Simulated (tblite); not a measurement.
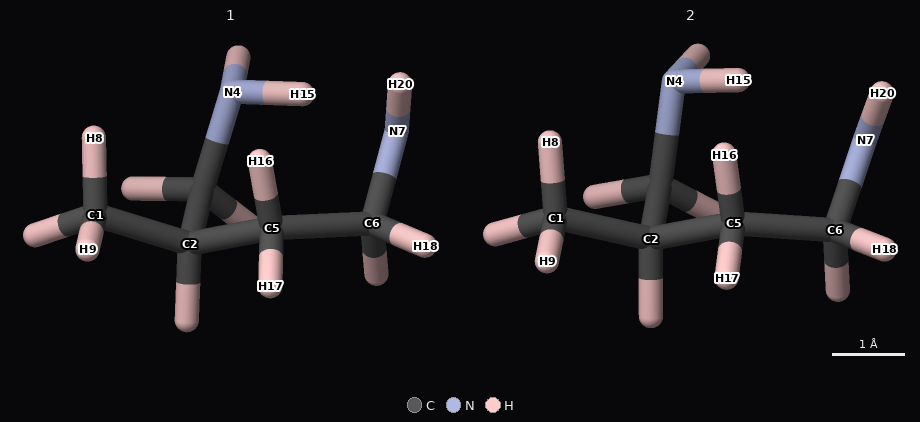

Two geometries of C5H13N2 (multiplicity 2), drawn at one scale. One is the start of a relaxation, the other its converged end. The picture is a stick view, seen from a free direction.

Level of theory: tblite 0.8.0, GFN2-xTB geometry optimisation, gas phase. 

Which geometry has the lower energy?

Structure 1 is the relaxed one. Over 86 geometry steps the energy falls by 7.52 kcal/mol. An H atom moves most after the best rigid fit: 0.40 Å. By element the largest moves are H 0.40 Å, N 0.30 Å, C 0.11 Å. Near-neighbour distances that change, for instance: H–N 2.010 → 1.523 Å, C–N 1.461 → 1.420 Å, C–N 1.475 → 1.445 Å, H–N 1.049 → 1.070 Å. Bond angles that change, for instance: H–N–H 99.5° → 106.1°, C–N–H 100.7° → 106.9°, N–C–H 112.3° → 108.4°. Cost: 0.8 s on 1 thread of Arm Neoverse N1 (shared host).
